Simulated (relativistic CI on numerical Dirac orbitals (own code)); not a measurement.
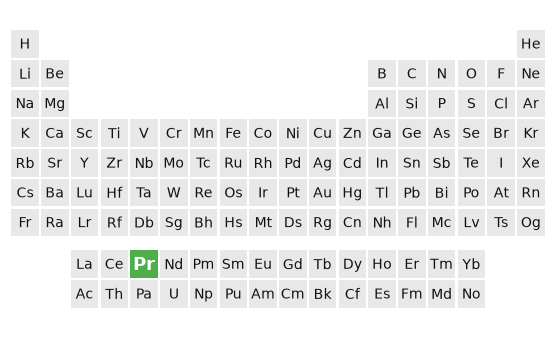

Fig. 1: The place of praseodymium in the periodic table.

## Relativistic CI calculation, with input and output: Pr⁴⁴⁺

- system: Pr⁴⁴⁺.
- method: Dirac-Coulomb-Breit CI, KLI orbitals optimised for each configuration, model QED (radiative potential, 1s self-energy scaled to tabulated hydrogen-like ionisation energies), numerical settings as typed (relativistic CI on numerical Dirac orbitals, in-house)

### The input
```
atom Pr  Z=59  charge=44  electrons=15
nucleus A=141  rms_radius_fm=4.8919
hamiltonian dirac-coulomb  breit=on  qed=on  c_scale=1
orbitals kli  potential=per-configuration
slater_scale 1
correlation none
mixing on
grid step=0.0125 r_max=2.9
scf mixing=0.4 start=green max_iterations=100 tolerance=2e-08 node_fill=0.05
configurations
  [Ne] 3s2 3p3
  [Ne] 3s 3p4
  [Ne] 3s2 3p2 3d
  [Ne] 3p5
  [Ne] 3s2 3p 3d2
  [Ne] 3s2 3p3
end
```

Launched within a batch (the task file carries these settings):
```bash
python <driver script> task.json out
```

The program writes its results to a structured record and prints no log; tables and figures of this report are taken from that record.

### What the run reported

```tsv
quantity	value
outcome	refused by the program
hardware	1 CPU thread, shared host
```

### Diagnosis

The input is odd on purpose: configuration. The program refused the input; the driver noted: a configuration is listed twice.
